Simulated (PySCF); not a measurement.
CH₈Si₂: single-point calculation

- system: CH₈Si₂, multiplicity 3, SMILES [SiH3]C[SiH3]
- method: B3LYP/6-31G*, UKS (PySCF 2.14.0)

The geometry is that of the parent species in another charge or spin state. The geometry comes from this level: PBE0-D4/def2-TZVP.

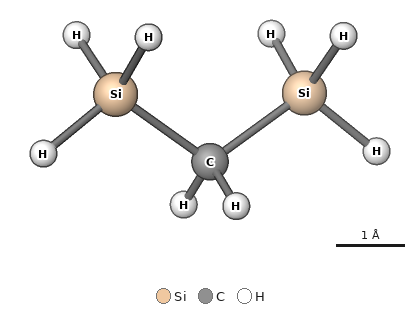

Figure 1. The structure (ball-and-stick view, seen at a tilt).

## Input (run.py)
```python
from pyscf import gto, dft

mol = gto.M(
    atom=[
    ('Si', (-1.158980, 1.034720, -0.344660)),
    ('C', (-0.286340, -0.621440, -0.365590)),
    ('Si', (1.335180, -0.652340, 0.569590)),
    ('H', (-2.435800, 0.976800, -1.106490)),
    ('H', (-0.293510, 2.078920, -0.955560)),
    ('H', (-1.463790, 1.436810, 1.054620)),
    ('H', (-0.954100, -1.377620, 0.060730)),
    ('H', (-0.099440, -0.908830, -1.405770)),
    ('H', (1.110650, -0.304370, 1.998260)),
    ('H', (2.282060, 0.336720, -0.011600)),
    ('H', (1.964060, -1.999380, 0.506460)),
],
    basis='6-31g*',
    verbose=3,
    max_memory=1860,
    spin=2,
)

mf = dft.UKS(mol, xc='b3lyp')
mf.conv_tol = 1e-10
mf.grids.level = 5
mf.kernel()
if not mf.converged:
    mf = mf.newton().run(mf.mo_coeff, mf.mo_occ)

e_tot = mf.e_tot
print('E(%s) = %.9f' % ('B3LYP', e_tot))
```

Launch command:
```bash
OMP_NUM_THREADS=1 python run.py
```

## What the program printed
```
WARN: HOMO -0.0233213293793826 >= LUMO -0.344058643754931

WARN: HOMO -0.0286695776918946 >= LUMO -0.257311049742756

WARN: HOMO -0.0473592426228424 >= LUMO -0.292042501836344

WARN: HOMO -0.0432200482025795 >= LUMO -0.275006047003116

WARN: HOMO -0.0458629374169588 >= LUMO -0.276012924124705

WARN: HOMO -0.0460943073951423 >= LUMO -0.275270913852432

WARN: HOMO -0.0464553635758373 >= LUMO -0.275492186082125

WARN: HOMO -0.0465773288748661 >= LUMO -0.275536272911403

WARN: HOMO -0.0465793352662618 >= LUMO -0.275547325186991

WARN: HOMO -0.0465739753308636 >= LUMO -0.275554525684236

WARN: HOMO -0.0465799115035557 >= LUMO -0.275553422974008

WARN: HOMO -0.0465791379713449 >= LUMO -0.275556813983604

WARN: HOMO -0.0465803755317018 >= LUMO -0.275558414191746

WARN: HOMO -0.0465801996301018 >= LUMO -0.275558510448509

WARN: HOMO -0.0465802773659054 >= LUMO -0.275559020998096

WARN: HOMO -0.0465802544331422 >= LUMO -0.275558964126758

converged SCF energy = -621.618895792007  <S^2> = 2.0056655  2S+1 = 3.0037746
E(B3LYP) = -621.618895792
```

## Key numbers

| quantity | value |
| --- | --- |
| outcome | converged |
| total energy | −621.618896 hartree |
| basis functions | 66 |
| ⟨S²⟩ | 2.006 |
| dipole moment | 2.00 D |
| hardware | 1 thread of Arm Neoverse V2, 24 GiB of memory available, shared host |
| wall time | 34 s |
| peak memory | 0.37 GiB |
